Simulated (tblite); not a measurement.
# Run report: C6H8BFSi, geometry relaxation (part 1 of 2)

- system: C6H8BFSi
- method: GFN2-xTB geometry optimisation, gas phase (tblite 0.8.0)

It belongs to a series of runs on one base structure; here: SiH2 inserted into a B-C bond.

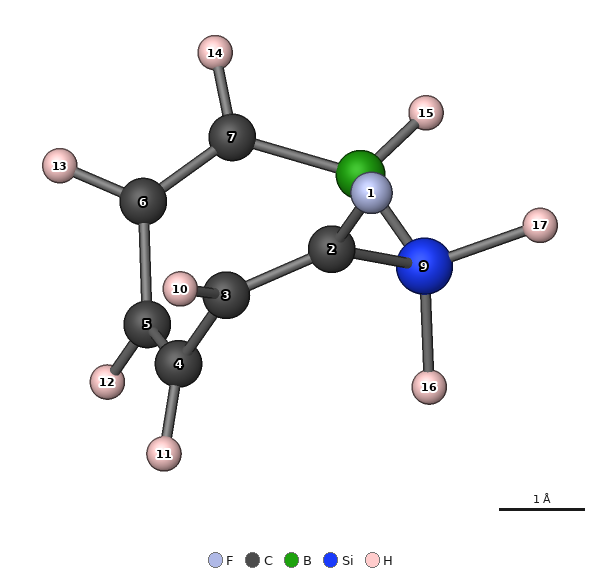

*The starting structure (ball-and-stick view, seen at a tilt; atoms are numbered from 1 in the order of the input).*

**Key numbers**

| quantity | value |
| --- | --- |
| outcome | converged |
| total energy | −667.1593 eV |
| hardware | 1 CPU thread, shared host |
| wall time | 1 s |
| peak memory | 0.18 GiB |

**The input**
```
{"job": {"kind": "relax", "xc": "GFN2-xTB", "basis": "xTB"}, "charge": 0, "multiplicity": 1}
F     -2.234000    -1.148200    -1.673100
C     -1.378300    -0.887700    -0.673100
C     -0.306200    -1.695900    -0.494200
C      0.633000    -1.542700     0.612600
C      1.500700    -0.540300     0.750300
C      1.746200     0.467700    -0.309400
C      0.989900     1.547100    -0.551500
B     -0.384200     1.896600     0.127900
Si    -1.728400     0.530900     0.460100
H     -0.217700    -2.559600    -1.134200
H      0.649800    -2.340400     1.361100
H      2.194500    -0.570200     1.572900
H      2.704000     0.413800    -0.798300
H      1.370700     2.279600    -1.248600
H     -0.816000     2.987600    -0.060900
H     -1.665300     0.085300     1.869200
H     -3.065600     1.088500     0.179500
```

The first line tells a small driver script what to run in tblite; the rest is the geometry in Å.

Launched with:
```bash
OMP_NUM_THREADS=1 python <driver script> task.json out
```

**The program's output**
```
step      E/eV     max force
  0    -666.59431    2.012
  1    -666.70501    1.538
  2    -666.77286    0.661
  3    -666.82191    0.537
  4    -666.84536    0.487
  5    -666.86208    0.336
  6    -666.87502    0.276
  7    -666.88674    0.292
  8    -666.89644    0.291
  9    -666.90387    0.268
 10    -666.90957    0.178
 11    -666.91375    0.180
 12    -666.91671    0.131
 13    -666.91908    0.122
 14    -666.92080    0.114
 15    -666.92187    0.087
 16    -666.92291    0.083
 17    -666.92430    0.117
 18    -666.92606    0.144
 19    -666.92779    0.124
 20    -666.92915    0.082
 21    -666.93026    0.069
 22    -666.93117    0.067
 23    -666.93179    0.056
 24    -666.93218    0.043
 25    -666.93252    0.043
 26    -666.93297    0.065
 27    -666.93357    0.080
 28    -666.93417    0.072
 29    -666.93465    0.055
 30    -666.93506    0.047
 31    -666.93549    0.052
 32    -666.93593    0.056
 33    -666.93633    0.054
 34    -666.93671    0.064
 35    -666.93714    0.058
 36    -666.93768    0.063
 37    -666.93830    0.056
 38    -666.93889    0.058
 39    -666.93943    0.069
 40    -666.94000    0.063
 41    -666.94064    0.054
 42    -666.94129    0.052
 43    -666.94187    0.052
 44    -666.94236    0.047
 45    -666.94285    0.057
 46    -666.94340    0.069
 47    -666.94401    0.062
 48    -666.94459    0.053
 49    -666.94507    0.056
 50    -666.94549    0.058
 51    -666.94594    0.052
 52    -666.94649    0.062
 53    -666.94715    0.066
 54    -666.94790    0.069
 55    -666.94877    0.065
 56    -666.94997    0.095
 57    -666.95199    0.141
 58    -666.95487    0.178
 59    -666.95274    0.406
 60    -666.95529    0.492
 61    -666.96051    0.357
 62    -666.97067    0.157
 63    -666.97638    0.269
 64    -666.98733    0.248
 65    -667.00025    0.490
 66    -667.00660    0.269
 67    -667.01785    0.223
 68    -667.02722    0.407
 69    -667.03719    0.250
 70    -667.05113    0.185
 71    -667.06631    0.221
 72    -667.07758    0.230
 73    -667.08702    0.324
 74    -667.09635    0.275
 75    -667.10332    0.231
 76    -667.11083    0.255
 77    -667.11603    0.212
 78    -667.12282    0.153
 79    -667.12516    0.129
 80    -667.12812    0.098
 81    -667.12968    0.124
 82    -667.13133    0.110
 83    -667.13323    0.103
 84    -667.13606    0.101
 85    -667.13799    0.109
 86    -667.13988    0.120
 87    -667.14138    0.109
 88    -667.14293    0.117
 89    -667.14447    0.136
 90    -667.14620    0.117
 91    -667.14765    0.097
 92    -667.14871    0.064
 93    -667.14964    0.080
 94    -667.15066    0.092
 95    -667.15180    0.097
 96    -667.15292    0.082
 97    -667.15374    0.062
 98    -667.15428    0.046
 99    -667.15461    0.038
100    -667.15491    0.034
101    -667.15516    0.048
102    -667.15546    0.045
103    -667.15575    0.037
104    -667.15601    0.037
105    -667.15623    0.032
106    -667.15647    0.046
107    -667.15678    0.051
108    -667.15710    0.036
109    -667.15733    0.030
110    -667.15745    0.025
111    -667.15756    0.025
112    -667.15771    0.031
113    -667.15798    0.041
114    -667.15832    0.050
115    -667.15860    0.033
116    -667.15876    0.026
117    -667.15886    0.029
118    -667.15895    0.028
119    -667.15905    0.025
120    -667.15914    0.024
121    -667.15922    0.023
122    -667.15927    0.016
123    -667.15931    0.012
124    -667.15933    0.010
125    -667.15934    0.010
126    -667.15935    0.010
```

**Trajectory as extended XYZ (Å, eV, eV/Å), 28 of the 127 frames kept, from step=0 to step=126**
```
17
Properties=species:S:1:pos:R:3:forces:R:3 step=0 energy=-666.59431
F    -2.2340   -1.1482   -1.6731   -0.1930  -0.1400  -0.4340
C    -1.3783   -0.8877   -0.6731    1.4550  -1.3370   0.3770
C    -0.3062   -1.6959   -0.4942   -1.2840   0.5090  -0.1650
C     0.6330   -1.5427    0.6126    0.0480  -0.0420   0.1500
C     1.5007   -0.5403    0.7503   -0.0050  -0.1390  -1.0570
C     1.7462    0.4677   -0.3094   -0.1480   0.3070   0.9110
C     0.9899    1.5471   -0.5515   -0.8620   0.2820   0.7800
B    -0.3842    1.8966    0.1279    0.2300   0.2170  -1.3330
Si   -1.7284    0.5309    0.4601   -0.0490   1.2250   1.0430
H    -0.2177   -2.5596   -1.1342    0.2160  -0.1910  -0.0550
H     0.6498   -2.3404    1.3611   -0.1750   0.1620  -0.2640
H     2.1945   -0.5702    1.5729    0.1840   0.1860   0.0830
H     2.7040    0.4138   -0.7983    0.3100  -0.3270  -0.0790
H     1.3707    2.2796   -1.2486    0.1360  -0.0590  -0.2190
H    -0.8160    2.9876   -0.0609    0.4470  -0.0670   0.3390
H    -1.6653    0.0853    1.8692   -0.2380  -0.2520  -0.0860
H    -3.0656    1.0885    0.1795   -0.0750  -0.3340   0.0080
17
Properties=species:S:1:pos:R:3:forces:R:3 step=5 energy=-666.86208
F    -2.2196   -1.1506   -1.6771   -0.0510   0.1010   0.0800
C    -1.3756   -0.9063   -0.6357    0.0860  -0.1560   0.0480
C    -0.3364   -1.7224   -0.4877   -0.0290   0.0810   0.0040
C     0.6257   -1.5436    0.5995    0.0150  -0.0860   0.0040
C     1.5169   -0.5623    0.7051   -0.1470   0.1220   0.0640
C     1.7550    0.5090   -0.2615   -0.0520  -0.2210  -0.0770
C     0.9817    1.5708   -0.5242   -0.0770   0.0240  -0.1140
B    -0.4066    1.9186    0.0192    0.0410   0.1430   0.0350
Si   -1.7216    0.5895    0.5069   -0.1250  -0.2480  -0.1090
H    -0.1911   -2.5812   -1.1384   -0.0380   0.0690   0.0700
H     0.6307   -2.3334    1.3421    0.0040  -0.0300  -0.0040
H     2.1976   -0.5540    1.5482    0.0960  -0.0790  -0.0100
H     2.7016    0.3933   -0.7813    0.1350   0.0970   0.0620
H     1.3821    2.2619   -1.2547    0.1790   0.1220  -0.0850
H    -0.7648    3.0277   -0.0322    0.1440   0.3020  -0.0300
H    -1.6969    0.0506    1.8780   -0.0930  -0.0430  -0.0100
H    -3.0857    1.0445    0.1840   -0.0880  -0.1970   0.0720
17
Properties=species:S:1:pos:R:3:forces:R:3 step=9 energy=-666.90387
F    -2.2250   -1.1337   -1.6620   -0.0660  -0.0430  -0.0030
C    -1.3793   -0.9240   -0.6175   -0.0280   0.1160  -0.0450
C    -0.3360   -1.7289   -0.4820    0.0160  -0.0120   0.0030
C     0.6281   -1.5530    0.5992   -0.0590  -0.0200   0.0740
C     1.4992   -0.5554    0.7094    0.1120   0.0470  -0.0500
C     1.7430    0.5038   -0.2718   -0.0270   0.0680   0.0060
C     0.9800    1.5763   -0.5474   -0.0590   0.0080  -0.0960
B    -0.4153    1.9505   -0.0041    0.0440  -0.0310   0.0530
Si   -1.7312    0.5767    0.4996    0.1010   0.2470   0.0190
H    -0.1889   -2.5813   -1.1313   -0.0090  -0.0800  -0.0590
H     0.6270   -2.3424    1.3392    0.0690  -0.0650   0.0560
H     2.2118   -0.5645    1.5309   -0.0380  -0.0110  -0.0570
H     2.7181    0.4066   -0.7554   -0.0830   0.0560   0.1170
H     1.4180    2.2716   -1.2643    0.0020  -0.0440   0.0650
H    -0.7157    3.0929   -0.0288    0.0890  -0.1420   0.0000
H    -1.7263    0.0309    1.8766   -0.0010   0.0460  -0.1060
H    -3.1144    0.9859    0.1997   -0.0610  -0.1410   0.0230
17
Properties=species:S:1:pos:R:3:forces:R:3 step=14 energy=-666.92080
F    -2.2365   -1.1334   -1.6497   -0.0250   0.0090  -0.0160
C    -1.3762   -0.9101   -0.6189    0.0200  -0.0160  -0.0400
C    -0.3435   -1.7307   -0.4788    0.0290  -0.0300   0.0380
C     0.6215   -1.5569    0.6056    0.0050  -0.0180  -0.0300
C     1.4954   -0.5577    0.7016   -0.0360  -0.0160   0.0160
C     1.7316    0.5085   -0.2685    0.0110  -0.0170   0.0030
C     0.9709    1.5741   -0.5694   -0.0070   0.0130   0.0500
B    -0.4079    1.9581   -0.0076   -0.0120   0.0090  -0.0370
Si   -1.7271    0.6014    0.4922   -0.0440  -0.0420  -0.0100
H    -0.1944   -2.5882   -1.1299   -0.0810   0.0460   0.0660
H     0.6423   -2.3526    1.3436    0.0220   0.0230  -0.0510
H     2.2159   -0.5692    1.5135    0.0140  -0.0120   0.0000
H     2.7162    0.4283   -0.7228    0.0860   0.0270   0.0170
H     1.4339    2.2732   -1.2628   -0.0220  -0.0100  -0.0140
H    -0.6778    3.1018   -0.0259   -0.0010   0.0050   0.0220
H    -1.7357    0.0349    1.8563    0.0580   0.0480   0.0030
H    -3.1357    0.9305    0.2115   -0.0170  -0.0170  -0.0170
17
Properties=species:S:1:pos:R:3:forces:R:3 step=19 energy=-666.92779
F    -2.2463   -1.1342   -1.6499    0.0470  -0.0160  -0.0140
C    -1.3732   -0.8999   -0.6317   -0.0600  -0.0160   0.0670
C    -0.3535   -1.7323   -0.4688   -0.0480   0.0370  -0.0700
C     0.6233   -1.5599    0.5995    0.0010   0.0340   0.0000
C     1.4938   -0.5582    0.6994    0.0640   0.0010  -0.0080
C     1.7378    0.5115   -0.2627    0.0280   0.0390   0.0370
C     0.9708    1.5724   -0.5649   -0.0110  -0.0170  -0.0760
B    -0.4143    1.9581   -0.0212    0.0000   0.0060   0.0260
Si   -1.7374    0.6051    0.4774   -0.0090   0.0290  -0.0150
H    -0.2310   -2.5947   -1.1102   -0.0030  -0.1230  -0.0150
H     0.6617   -2.3586    1.3302   -0.0070  -0.0420  -0.0030
H     2.2210   -0.5785    1.5042    0.0260  -0.0340   0.0340
H     2.7393    0.4520   -0.6905   -0.0420   0.0060   0.0260
H     1.4289    2.2683   -1.2639    0.0170   0.0400   0.0110
H    -0.6621    3.1059   -0.0142   -0.0300   0.0240  -0.0050
H    -1.7095    0.0605    1.8493    0.0360   0.0170   0.0130
H    -3.1563    0.8946    0.2081   -0.0060   0.0150  -0.0090
17
Properties=species:S:1:pos:R:3:forces:R:3 step=23 energy=-666.93179
F    -2.2460   -1.1374   -1.6546   -0.0160  -0.0140   0.0120
C    -1.3815   -0.9012   -0.6297    0.0190  -0.0250  -0.0120
C    -0.3597   -1.7326   -0.4716    0.0260  -0.0370   0.0330
C     0.6242   -1.5579    0.5940   -0.0030  -0.0240  -0.0230
C     1.5014   -0.5599    0.6984   -0.0330  -0.0150   0.0090
C     1.7437    0.5202   -0.2529   -0.0320  -0.0040   0.0150
C     0.9675    1.5704   -0.5719   -0.0020   0.0170   0.0110
B    -0.4179    1.9606   -0.0268    0.0100   0.0100  -0.0130
Si   -1.7448    0.6115    0.4697    0.0160  -0.0100   0.0010
H    -0.2537   -2.6141   -1.0972    0.0120   0.0320   0.0390
H     0.6698   -2.3660    1.3175   -0.0090   0.0150  -0.0420
H     2.2286   -0.5912    1.5050   -0.0010  -0.0310  -0.0210
H     2.7490    0.4665   -0.6699   -0.0100   0.0320   0.0080
H     1.4287    2.2724   -1.2631    0.0170   0.0140   0.0040
H    -0.6605    3.1109   -0.0084   -0.0100  -0.0060  -0.0150
H    -1.6869    0.0792    1.8477    0.0030   0.0170  -0.0160
H    -3.1687    0.8809    0.2038    0.0120   0.0280   0.0110
17
Properties=species:S:1:pos:R:3:forces:R:3 step=28 energy=-666.93417
F    -2.2518   -1.1482   -1.6508   -0.0150  -0.0230   0.0140
C    -1.3828   -0.9060   -0.6314   -0.0170   0.0200  -0.0010
C    -0.3647   -1.7401   -0.4660   -0.0300   0.0250  -0.0420
C     0.6259   -1.5626    0.5859   -0.0250   0.0020   0.0330
C     1.4978   -0.5612    0.6979    0.0100  -0.0040  -0.0140
C     1.7388    0.5278   -0.2424    0.0210   0.0090  -0.0010
C     0.9658    1.5771   -0.5724    0.0040   0.0070   0.0070
B    -0.4210    1.9654   -0.0368   -0.0260   0.0110  -0.0080
Si   -1.7429    0.6143    0.4596   -0.0070   0.0020  -0.0090
H    -0.2639   -2.6276   -1.0787    0.0030  -0.0470  -0.0350
H     0.6752   -2.3765    1.2984    0.0400  -0.0470   0.0370
H     2.2332   -0.6140    1.4953    0.0090   0.0170  -0.0090
H     2.7495    0.4901   -0.6466    0.0190  -0.0120   0.0130
H     1.4362    2.2792   -1.2581    0.0100   0.0060   0.0210
H    -0.6629    3.1142   -0.0117   -0.0200   0.0280  -0.0230
H    -1.6690    0.0993    1.8417   -0.0050  -0.0110   0.0090
H    -3.1705    0.8807    0.2063    0.0280   0.0170   0.0060
17
Properties=species:S:1:pos:R:3:forces:R:3 step=33 energy=-666.93633
F    -2.2644   -1.1641   -1.6435   -0.0080   0.0080   0.0060
C    -1.3873   -0.9109   -0.6339   -0.0060  -0.0180   0.0140
C    -0.3697   -1.7466   -0.4681   -0.0040  -0.0210   0.0350
C     0.6212   -1.5686    0.5856    0.0420  -0.0050  -0.0340
C     1.4945   -0.5662    0.6940    0.0090   0.0120  -0.0040
C     1.7368    0.5341   -0.2340   -0.0060  -0.0100  -0.0070
C     0.9664    1.5857   -0.5675    0.0100  -0.0020   0.0070
B    -0.4274    1.9745   -0.0479    0.0240  -0.0050   0.0020
Si   -1.7385    0.6159    0.4536    0.0110   0.0060   0.0040
H    -0.2684   -2.6427   -1.0726   -0.0300   0.0280  -0.0020
H     0.6891   -2.3924    1.2895    0.0010   0.0320  -0.0240
H     2.2383   -0.6259    1.4837   -0.0070   0.0120  -0.0010
H     2.7532    0.5033   -0.6268   -0.0100  -0.0130   0.0240
H     1.4471    2.2891   -1.2450    0.0070   0.0100   0.0300
H    -0.6756    3.1237   -0.0265   -0.0060  -0.0170  -0.0350
H    -1.6596    0.1085    1.8392   -0.0030  -0.0160  -0.0080
H    -3.1627    0.8949    0.2103   -0.0250  -0.0010  -0.0070
17
Properties=species:S:1:pos:R:3:forces:R:3 step=37 energy=-666.93830
F    -2.2813   -1.1795   -1.6320    0.0240   0.0050   0.0330
C    -1.3951   -0.9185   -0.6317   -0.0110   0.0340   0.0430
C    -0.3799   -1.7573   -0.4621   -0.0130   0.0390  -0.0350
C     0.6266   -1.5769    0.5739   -0.0060   0.0070   0.0020
C     1.4941   -0.5701    0.6879   -0.0060   0.0190   0.0010
C     1.7357    0.5395   -0.2243    0.0210   0.0310  -0.0050
C     0.9701    1.5936   -0.5612    0.0060   0.0320   0.0100
B    -0.4292    1.9818   -0.0598   -0.0330  -0.0340  -0.0040
Si   -1.7359    0.6202    0.4453   -0.0360   0.0020   0.0030
H    -0.2921   -2.6546   -1.0643   -0.0120  -0.0320  -0.0070
H     0.7112   -2.4022    1.2713   -0.0080  -0.0350   0.0080
H     2.2445   -0.6350    1.4706   -0.0050  -0.0140   0.0120
H     2.7608    0.5173   -0.5923    0.0160   0.0070  -0.0270
H     1.4619    2.3050   -1.2210    0.0300   0.0100   0.0060
H    -0.6891    3.1293   -0.0539    0.0160  -0.0360  -0.0340
H    -1.6449    0.1177    1.8322   -0.0110  -0.0160  -0.0050
H    -3.1643    0.9018    0.2116    0.0270  -0.0200   0.0000
17
Properties=species:S:1:pos:R:3:forces:R:3 step=42 energy=-666.94129
F    -2.3009   -1.1952   -1.6036   -0.0420   0.0150  -0.0050
C    -1.4058   -0.9236   -0.6156    0.0190  -0.0040  -0.0480
C    -0.3882   -1.7631   -0.4626    0.0100  -0.0130   0.0200
C     0.6316   -1.5859    0.5597    0.0060   0.0160   0.0040
C     1.4913   -0.5717    0.6799    0.0300  -0.0060  -0.0030
C     1.7412    0.5525   -0.2126    0.0140  -0.0210   0.0090
C     0.9816    1.6126   -0.5469    0.0190  -0.0300  -0.0070
B    -0.4350    1.9804   -0.0788    0.0450   0.0120  -0.0220
Si   -1.7374    0.6246    0.4447    0.0370  -0.0030   0.0160
H    -0.3245   -2.6685   -1.0584    0.0100   0.0190   0.0180
H     0.7341   -2.4197    1.2476   -0.0230   0.0120  -0.0280
H     2.2466   -0.6463    1.4579   -0.0100  -0.0200   0.0100
H     2.7732    0.5336   -0.5648   -0.0140   0.0290  -0.0030
H     1.4930    2.3337   -1.1823   -0.0210   0.0020   0.0170
H    -0.7074    3.1230   -0.1119   -0.0240   0.0070  -0.0250
H    -1.6394    0.1142    1.8256   -0.0160   0.0000   0.0480
H    -3.1611    0.9114    0.2125   -0.0400  -0.0160  -0.0020
17
Properties=species:S:1:pos:R:3:forces:R:3 step=47 energy=-666.94401
F    -2.3350   -1.2085   -1.5737    0.0110   0.0140  -0.0040
C    -1.4132   -0.9232   -0.6144   -0.0180   0.0080   0.0200
C    -0.4003   -1.7694   -0.4604    0.0040   0.0250  -0.0350
C     0.6363   -1.5908    0.5417   -0.0190  -0.0030  -0.0220
C     1.4984   -0.5780    0.6701   -0.0090  -0.0200   0.0000
C     1.7528    0.5641   -0.1952   -0.0020   0.0090   0.0030
C     0.9957    1.6254   -0.5341   -0.0330   0.0050   0.0180
B    -0.4348    1.9820   -0.1061   -0.0540  -0.0060   0.0290
Si   -1.7328    0.6299    0.4455   -0.0160  -0.0060   0.0180
H    -0.3586   -2.6862   -1.0396    0.0180   0.0010   0.0060
H     0.7532   -2.4381    1.2099   -0.0100   0.0200   0.0100
H     2.2511   -0.6727    1.4479    0.0320  -0.0060  -0.0110
H     2.7898    0.5684   -0.5280    0.0490  -0.0140   0.0200
H     1.5205    2.3637   -1.1369    0.0040  -0.0210  -0.0170
H    -0.7323    3.1175   -0.1831    0.0030  -0.0130  -0.0330
H    -1.6332    0.1211    1.8314   -0.0130   0.0280  -0.0220
H    -3.1647    0.9067    0.2151    0.0540  -0.0200   0.0210
17
Properties=species:S:1:pos:R:3:forces:R:3 step=51 energy=-666.94594
F    -2.3514   -1.2060   -1.5594    0.0120   0.0160  -0.0080
C    -1.4192   -0.9193   -0.6114    0.0030  -0.0230   0.0060
C    -0.4039   -1.7644   -0.4672    0.0190  -0.0040   0.0050
C     0.6372   -1.5896    0.5296    0.0040   0.0090   0.0230
C     1.5056   -0.5827    0.6646   -0.0010   0.0230   0.0010
C     1.7620    0.5686   -0.1879    0.0060  -0.0020   0.0240
C     0.9996    1.6290   -0.5227    0.0220  -0.0090   0.0000
B    -0.4399    1.9786   -0.1130    0.0410  -0.0050  -0.0180
Si   -1.7298    0.6299    0.4552    0.0100  -0.0050  -0.0090
H    -0.3660   -2.6890   -1.0342   -0.0060   0.0230  -0.0320
H     0.7531   -2.4389    1.1953   -0.0100   0.0000   0.0070
H     2.2578   -0.6854    1.4437    0.0080  -0.0140  -0.0490
H     2.8044    0.5790   -0.5122   -0.0340   0.0060   0.0370
H     1.5309    2.3719   -1.1155   -0.0290  -0.0170  -0.0070
H    -0.7483    3.1072   -0.2345   -0.0080  -0.0120  -0.0180
H    -1.6422    0.1234    1.8386    0.0100   0.0010   0.0280
H    -3.1569    0.8997    0.2211   -0.0460   0.0130   0.0100
17
Properties=species:S:1:pos:R:3:forces:R:3 step=56 energy=-666.94997
F    -2.4080   -1.2210   -1.5036    0.0180   0.0080  -0.0190
C    -1.4436   -0.9233   -0.5939   -0.0030   0.0360   0.0020
C    -0.4262   -1.7708   -0.4716   -0.0240   0.0120   0.0350
C     0.6424   -1.5988    0.4903   -0.0180  -0.0250   0.0090
C     1.5165   -0.5951    0.6424    0.0140  -0.0490   0.0170
C     1.7823    0.5988   -0.1321   -0.0260  -0.0160  -0.0230
C     1.0201    1.6548   -0.4872   -0.0530  -0.0040  -0.0380
B    -0.4464    1.9757   -0.1714   -0.0830  -0.0130  -0.0450
Si   -1.7241    0.6419    0.4585   -0.0430   0.0020   0.0470
H    -0.4295   -2.7114   -1.0148    0.0330   0.0520  -0.0260
H     0.7862   -2.4682    1.1242    0.0240  -0.0170   0.0010
H     2.2957   -0.7584    1.3813    0.0230  -0.0130   0.0480
H     2.8407    0.6524   -0.3842    0.0410   0.0090   0.0050
H     1.5740    2.4145   -1.0323    0.0210   0.0480  -0.0050
H    -0.8015    3.0732   -0.4160    0.0360  -0.0590  -0.0080
H    -1.6230    0.1599    1.8521    0.0300  -0.0030  -0.0130
H    -3.1627    0.8879    0.2483    0.0100   0.0330   0.0120
```

Hardware used: one thread of Arm Neoverse V1. The machine was shared with other jobs.
